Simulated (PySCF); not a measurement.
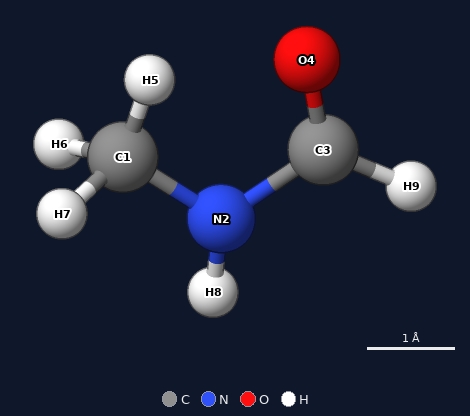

*The structure as given in the input (ball-and-stick view, seen at a tilt; atoms are numbered from 1 in the order of the input).*

Bond lengths as drawn: C–H 1.08 to 1.19 Å, C–N 1.41 to 1.45 Å, C–O 1.22 Å and H–N 1.06 Å.

## NMR shielding calculation of C2H5NO

C2H5NO (N-methylformamide), SMILES CNC=O, computed with GIAO PBE0/pcSseg-1 NMR shielding, non-relativistic, gas phase (PySCF 2.14.0).

The geometry comes from this level: GFN2-xTB, MD frame at 10500 fs, 600 K. Figures and captions count atoms from 1; the log counts them from 0 in places.

Input:
```
{"job": {"kind": "nmr", "xc": "PBE0", "basis": "pcSseg-1", "pop": false}, "charge": 0, "multiplicity": 1}
C     -4.387312    11.155358     8.234985
N     -4.038164    11.310393     6.878562
C     -4.632380    12.529901     6.367393
O     -5.206810    13.220276     7.191478
H     -4.892449    12.044987     8.575113
H     -4.930719    10.167820     8.420070
H     -3.498987    10.851475     8.855142
H     -3.630378    10.498237     6.329682
H     -4.542367    12.698580     5.189881
```

The first line tells a small driver script what to run in PySCF; the rest is the geometry in Å.

Hardware: 1 CPU thread, shared host.

Launched with:
```bash
OMP_NUM_THREADS=1 python <driver script> task.json out
```

The program's output:
```
coarse grid: 7424 points
cycle   1  E = -208.7460094874  dE =  4.636e-01  |g| = 8.014e-01  |ddm| = 2.476e+00
cycle   2  E = -208.1653177283  dE =  5.807e-01  |g| = 1.870e+00  |ddm| = 2.029e+00
cycle   3  E = -208.8695788289  dE = -7.043e-01  |g| = 1.630e-01  |ddm| = 1.616e+00
cycle   4  E = -208.8729645217  dE = -3.386e-03  |g| = 1.143e-01  |ddm| = 1.834e-01
cycle   5  E = -208.8756856929  dE = -2.721e-03  |g| = 1.613e-02  |ddm| = 7.234e-02
cycle   6  E = -208.8757395161  dE = -5.382e-05  |g| = 5.951e-03  |ddm| = 1.351e-02
cycle   7  E = -208.8757472187  dE = -7.703e-06  |g| = 1.114e-03  |ddm| = 4.546e-03
final grid: 71480 points
cycle   8  E = -208.9073070896  dE =  2.643e-06  |g| = 1.281e-02  |ddm| = 1.598e-02
cycle   9  E = -208.9071981402  dE =  1.089e-04  |g| = 2.714e-02  |ddm| = 2.419e-02
cycle  10  E = -208.9073378917  dE = -1.398e-04  |g| = 1.498e-03  |ddm| = 1.727e-02
cycle  11  E = -208.9073384049  dE = -5.131e-07  |g| = 1.239e-04  |ddm| = 1.074e-03
cycle  12  E = -208.9073384072  dE = -2.348e-09  |g| = 6.910e-05  |ddm| = 1.039e-04
cycle  13  E = -208.9073384081  dE = -8.412e-10  |g| = 2.267e-05  |ddm| = 5.221e-05
```

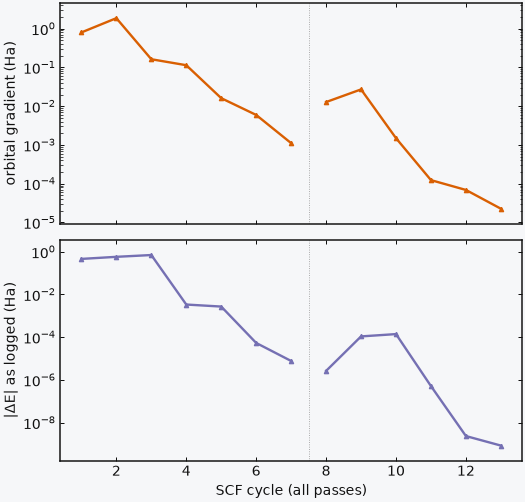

*Convergence of the self-consistent field: orbital gradient and size of the energy change against the SCF cycle. The dotted line marks the change from a coarse to the final integration grid.*

The first 7 cycles use a coarse grid, the final grid takes over at cycle 8, and the field converges after 13 cycles in all.

```
converged SCF energy = -208.9073384081

GIAO shielding tensors (ppm)
atom      isotropic    diamagn.    paramagn.     s11        s22        s33       span
  0 C      160.897     255.358     -94.461    126.831    166.697    189.162     62.331
  1 N      108.675     304.268    -195.593    -25.164    149.114    202.074    227.238
  2 C       14.778     250.356    -235.578    -75.272     37.372     82.233    157.505
  3 O     -123.061     377.516    -500.576   -450.433   -238.868    320.118    770.551
  4 H       24.652      47.104     -22.452     18.686     25.854     29.416     10.730
  5 H       28.270      33.490      -5.220     23.151     26.407     35.252     12.101
  6 H       28.518      27.877       0.641     23.639     26.788     35.127     11.489
  7 H       24.800      47.354     -22.554     20.803     24.660     28.936      8.132
  8 H       21.718      26.793      -5.075     19.341     20.445     25.369      6.028
```

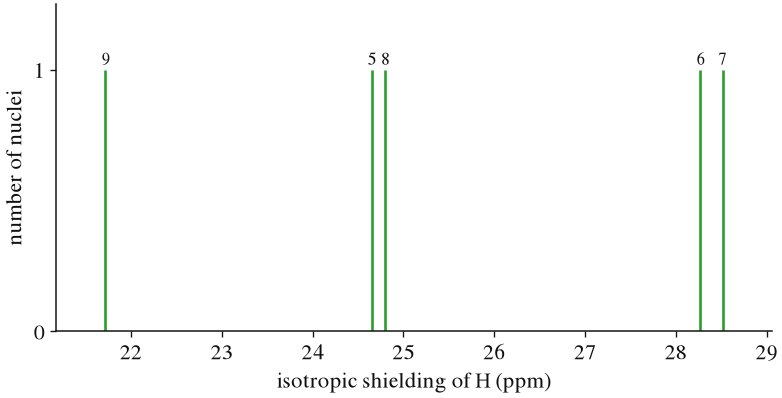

*Isotropic shieldings of the hydrogen nuclei in this fixed geometry, labelled by atom number; shielding grows to the right, so chemical shift grows to the left.*

The least shielded is H9 (21.7 ppm), the most shielded H7 (28.5 ppm).

Key numbers:

```json
{"quantity": "outcome", "value": "converged"}
{"quantity": "total energy", "value": "−208.907338 hartree"}
{"quantity": "HOMO", "value": "−7.04 eV"}
{"quantity": "LUMO", "value": "0.13 eV"}
{"quantity": "dipole moment", "value": "3.40 D"}
{"quantity": "isotropic shielding, C", "value": "14.8 to 160.9 ppm"}
{"quantity": "isotropic shielding, N", "value": "108.7 ppm"}
{"quantity": "isotropic shielding, O", "value": "−123.1 ppm"}
{"quantity": "isotropic shielding, H", "value": "21.7 to 28.5 ppm"}
{"quantity": "wall time", "value": "3 s"}
{"quantity": "peak memory", "value": "0.45 GiB"}
```

Hardware: one thread of Arm Neoverse V2. The machine was shared with other jobs.
